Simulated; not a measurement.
# Band structure of Bi₂Te₂Se quintuple layer, 1 layers

Bi₂Te₂Se quintuple layer, 1 layers; a = 4.350 Å in the plane. The plot shows bands computed with PBE and spin–orbit coupling (a plane-wave cutoff of 420 eV and 12 × 12 × 1 k-points). Zero is the top of the valence band.

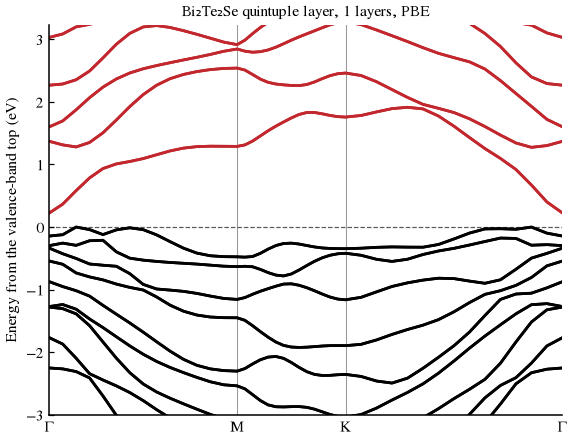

On the lines shown, the highest filled state is between Γ and M (about 14 % of the way from Γ), the lowest empty one at Γ. The gap between them is 0.22 eV and indirect; the smallest vertical gap is 0.37 eV, at Γ. Another maximum, between Γ and K (about 14 % of the way from Γ), lies only 1 meV lower. Gaps from PBE tend to fall short of measured ones, often by a third or more.

| point | highest filled (eV) | lowest empty (eV) | difference (eV) |
| --- | --- | --- | --- |
| Γ | −0.14 | 0.22 | 0.37 |
| M | −0.48 | 1.29 | 1.76 |
| K | −0.35 | 1.76 | 2.10 |

The run (SCF and bands, PBE, spin-orbit, Bi2Te2Se, 5 atoms, k-mesh 12×12×1, cutoff 420 eV) took 3.4 min on 4 threads of AMD EPYC 9R14 (Zen 4), shared host.
